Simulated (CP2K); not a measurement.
**C4H5N (3-butenenitrile): DFTB2**

Aim: the vertical ionisation energy of C4H5N (3-butenenitrile) at DFTB2, from 2 runs. 

The calculation is run with CP2K 2026.2.

## 1. The molecule

The species is C4H5N (10 atoms), meant as a singlet with charge 0. As SMILES, `C=CCC#N`. The coordinates come from a PBE0-D4/def2-TZVP relaxation. This is one conformer, not always the lowest.

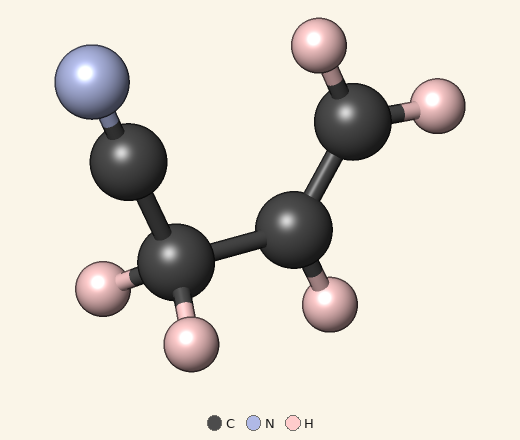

Viewed from a chosen angle; carbon dark grey, nitrogen light blue, hydrogen pink.

## 2. The energy at DFTB2

Contents of calc.inp:

```
&GLOBAL
   PROJECT_NAME calc
   RUN_TYPE ENERGY
   PRINT_LEVEL MEDIUM
&END GLOBAL

&FORCE_EVAL
   METHOD Quickstep
   &DFT
      # Quickstep
      &QS
         METHOD DFTB
         EPS_DEFAULT 1.0E-10
         &DFTB
            SELF_CONSISTENT T
            &PARAMETER
               PARAM_FILE_PATH DFTB/scc
               PARAM_FILE_NAME scc_parameter
               UFF_FORCE_FIELD uff_table
            &END PARAMETER
         &END DFTB
      &END QS
      &POISSON
         PERIODIC NONE
         POISSON_SOLVER ANALYTIC
      &END POISSON
      &SCF
         SCF_GUESS ATOMIC
         EPS_SCF 1.0E-07
         MAX_SCF 30
         &OT
            MINIMIZER DIIS
            PRECONDITIONER FULL_ALL
         &END OT
         &OUTER_SCF
            EPS_SCF 1.0E-07
            MAX_SCF 5
         &END OUTER_SCF
      &END SCF
      # extra output
      &PRINT
         &MOMENTS
            PERIODIC F
            REFERENCE COM
            MAX_MOMENT 1
         &END MOMENTS
         &MO_CUBES
            NLUMO 5
            NHOMO -1
            WRITE_CUBE F
         &END MO_CUBES
         &HIRSHFELD OFF
         &END HIRSHFELD
      &END PRINT
   &END DFT
   # structure
   &SUBSYS
      # box in angstrom
      &CELL
         ABC 13.6 13.8 13.1
         PERIODIC NONE
      &END CELL
      &COORD
         C      5.750700     5.872850     5.711750
         C      6.549000     5.824450     6.764850
         C      7.600000     6.839850     7.112650
         C      7.692100     7.938350     6.166050
         N      7.754400     8.800050     5.408450
         H      5.801600     6.684450     4.993250
         H      5.017500     5.095650     5.535350
         H      6.477500     4.999950     7.468650
         H      7.404900     7.258150     8.106750
         H      8.582500     6.358350     7.176950
      &END COORD
   &END SUBSYS
&END FORCE_EVAL
```

The run is started by

```sh
OMP_NUM_THREADS=1 cp2k.psmp -i calc.inp > calc.out 2>&1
```

The log of the run, cut to the lines that bear on the results:

```text
CP2K| version string:                                       CP2K version 2026.2
[...]
 GLOBAL| Method name                                                        CP2K
[...]
 GLOBAL| Run type                                                         ENERGY
[...]
                             - Atoms:                                         10
[...]
                             - Spherical basis functions:                     25
[...]
 Number of electrons:                                                         26
[...]
     1 OT DIIS     0.15E+00    0.0     0.43154862        -7.9599002285 -7.96E+00
[...]
     9 OT DIIS     0.15E+00    0.0     0.00000001       -11.0930764263 -1.21E-12
  *** SCF run converged in     9 steps ***
[...]
 TB_DIPOLE| Moment [Debye]         -0.15873851      -1.91597332       1.65617680
 TB_DIPOLE| Derivative [a.u.]       0.00000000       0.00000000       0.00000000
 *** WARNING in qs_scf_post_tb.F:608 :: Printing of MO cube files not ***
 *** implemented for TB methods.                                      ***
 ENERGY| Total FORCE_EVAL ( QS ) energy [hartree]            -11.093076426306379
[...]
```

Run time: 0.6 s. Hardware: 1 thread of Arm Neoverse V1, shared host.

## 3. The doublet cation

Contents of run.inp:

```
&GLOBAL
    PROJECT run
    RUN_TYPE ENERGY
    PRINT_LEVEL MEDIUM
&END

&FORCE_EVAL
    METHOD QS
    &DFT
        CHARGE 1
        MULTIPLICITY 2
        LSD T
        &QS
            METHOD DFTB
            EPS_DEFAULT 1.0E-10
            &DFTB
                SELF_CONSISTENT T
                &PARAMETER
                    PARAM_FILE_PATH DFTB/scc
                    PARAM_FILE_NAME scc_parameter
                    UFF_FORCE_FIELD uff_table
                &END
            &END
        &END
        &POISSON
            PERIODIC NONE
            POISSON_SOLVER ANALYTIC
        &END
        &SCF
            SCF_GUESS ATOMIC
            EPS_SCF 1.0E-07
            MAX_SCF 30
            &OT
                MINIMIZER DIIS
                PRECONDITIONER FULL_ALL
            &END
            &OUTER_SCF
                EPS_SCF 1.0E-07
                MAX_SCF 5
            &END
        &END
        &PRINT
            &MOMENTS
                PERIODIC F
                REFERENCE COM
                MAX_MOMENT 1
            &END
            &MO_CUBES
                NLUMO 5
                NHOMO -1
                WRITE_CUBE F
            &END
            &HIRSHFELD OFF
            &END
        &END
    &END
    &SUBSYS
        &CELL
            ABC 13.6 13.8 13.1
            PERIODIC NONE
        &END
        &COORD
            C      5.750700     5.872850     5.711750
            C      6.549000     5.824450     6.764850
            C      7.600000     6.839850     7.112650
            C      7.692100     7.938350     6.166050
            N      7.754400     8.800050     5.408450
            H      5.801600     6.684450     4.993250
            H      5.017500     5.095650     5.535350
            H      6.477500     4.999950     7.468650
            H      7.404900     7.258150     8.106750
            H      8.582500     6.358350     7.176950
        &END
    &END
&END
```

The run is started by

```sh
OMP_NUM_THREADS=1 cp2k.psmp -i run.inp -o run.out
```

The log of the run, cut to the lines that bear on the results:

```text
CP2K| version string:                                       CP2K version 2026.2
[...]
 GLOBAL| Method name                                                        CP2K
[...]
 GLOBAL| Run type                                                         ENERGY
[...]
                             - Atoms:                                         10
[...]
                             - Spherical basis functions:                     25
[...]
 Number of electrons:                                                         13
[...]
     1 OT DIIS     0.15E+00    0.0     0.23799187        -7.4406360234 -7.44E+00
[...]
    18 OT DIIS     0.15E+00    0.0     0.00000006       -10.6954064617 -1.92E-12
  *** SCF run converged in    18 steps ***
[...]
 TB_DIPOLE| Moment [Debye]         -1.14422715      -3.66744597       2.10733744
 TB_DIPOLE| Derivative [a.u.]       0.00000000       0.00000000       0.00000000
 *** WARNING in qs_scf_post_tb.F:608 :: Printing of MO cube files not ***
 *** implemented for TB methods.                                      ***
 ENERGY| Total FORCE_EVAL ( QS ) energy [hartree]            -10.695406461677516
[...]
```

Run time: 1.1 s. Hardware: 1 thread of Arm Neoverse V1, shared host.

## 4. Summary of results

At DFTB2:

```
                                                quantity         value
                             singlet C4H5N: total energy  -11.09308 Eh
singlet C4H5N: dipole moment (from atomic charges alone)        2.54 D
                            doublet cation: total energy  -10.69541 Eh
      vertical ionisation energy (to the doublet cation)     10.821 eV
```

Removing an electron at fixed nuclei costs 10.82 eV (1044 kJ/mol). The dipole (singlet C4H5N) comes from point charges on the atoms alone, without atomic dipoles, so it is partial.
